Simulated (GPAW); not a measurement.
# Eigenchannels: one Mg atom in a B chain

The transmission of one Mg atom in a B chain is taken apart here into eigenchannels, independent ways through the junction (PBE in GPAW, DZP basis). They are numbered by size at each energy, so that one number can stand for different waves at different energies. The atoms stand where they were built, without relaxation. Both spins are treated alike.

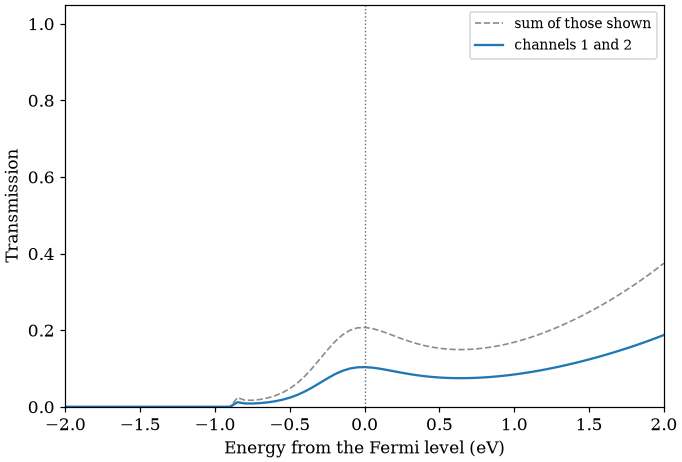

At the Fermi level channel 1, channel 2 and channel 3 pass 0.10, 0.10 and 0.00 of an electron wave for each spin. The leads are straight, evenly spaced chains, which a free chain of such atoms needn't be.

Values given without a source come from calculations.

Cost of the run (GPAW, transmission, PBE, LCAO, MgB12, 13 atoms, k-mesh 1×1×4, basis dzp, transverse mesh 1×1): 28 s of wall time on 1 thread of Arm Neoverse V2, shared host.
